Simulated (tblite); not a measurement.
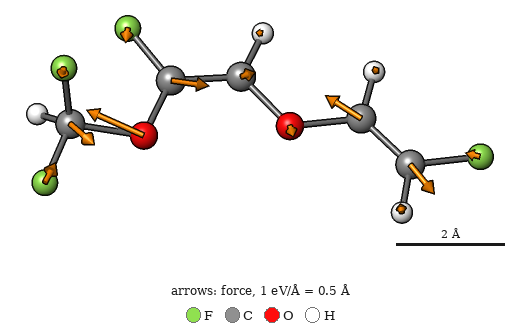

Starting geometry of C$_{5}$H$_{4}$F$_{4}$O$_{2}$ with the computed forces as orange arrows. Style: ball-and-stick. Shown at a tilt.

These are results of GFN2-xTB geometry optimisation, gas phase in tblite 0.8.0, not measurements. 

What follows when this structure is relaxed?

It isn't relaxed: the largest force vector, on an O atom, is 2.38 eV/Å. The final displacements have little in common with the starting forces (cosine between the two patterns 0.14). The atom that moves furthest after the best rigid fit is an F atom (1.14 Å). By element the largest moves are F 1.14 Å, H 0.95 Å, O 0.55 Å, C 0.35 Å. Some distances before and after: C–O 1.416 → 1.368 Å, C–F 1.360 → 1.332 Å, C–O 1.376 → 1.359 Å, C–C 1.310 → 1.326 Å. Among the angles between lasting bonds that change: F–C–O 121.5° → 114.1°, C–O–C 110.4° → 117.1°, C–C–O 120.7° → 126.4°. Among other motions, groups turn about C–O by about 40°. After 114 geometry steps the energy has fallen by 5.69 kcal/mol.

Run time: the GFN2-xTB geometry optimisation behind this (15 atoms in its input) took 0.59 s (wall time) on one thread of Arm Neoverse V2, with a peak memory of 0.18 GiB. The host was shared, so the time is rough.
